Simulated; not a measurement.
Input

```
crystal:
  periodic: [false, false, false]
  atoms:
    - {symbol: C, position_ang: [-0.275687, -0.287417, 0.564778]}
    - {symbol: C, position_ang: [0.868816, 0.439317, -0.149355]}
    - {symbol: C, position_ang: [-0.097165, 1.060296, 0.578396]}
    - {symbol: Zn, position_ang: [0.983661, -1.641370, -0.439078]}
    - {symbol: H, position_ang: [-0.480314, 2.018153, 0.939169]}
basis:
  gaussian: {orbitals: def2-TZVPD}
total_charge: 0
magnetization: {spin_polarized: true, initial_magnetization: 1}
hamiltonian: {xc: {name: PBE0}}
output: {forces: true, orbitals: {seedname: orbitals}}
```

Run with:

```sh
dft run input.yaml --threads 1 --pin off --max-ram 2610MiB --events-out events.jsonl --progress --plain --runs-dir runs
```

Geometry: B3LYP-D3(BJ)/def2-SVP.

All numbers below come from isolated molecule in a Gaussian basis; Kohn-Sham density functional theory, functional PBE0.

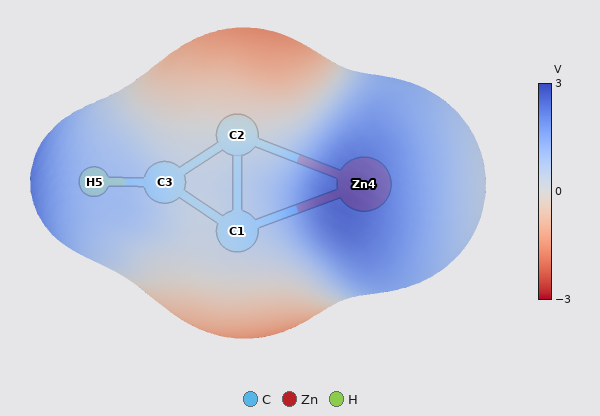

C3HZn (doublet). The electrostatic potential painted on the density surface at 0.004 e/bohr³, seen at a tilt; red is negative and blue positive.

> Where is the surface potential most negative and most positive?

The most negative region (about −1.6 V, or −37 kcal/mol for a unit charge) lies over C1 and C2, the most positive (about +2.7 V, or +62 kcal/mol for a unit charge) over Zn4.

Timing: the run behind this (5 atoms in its input) took 12 s on one thread of Arm Neoverse V2. The host was shared, and the program was a development build.
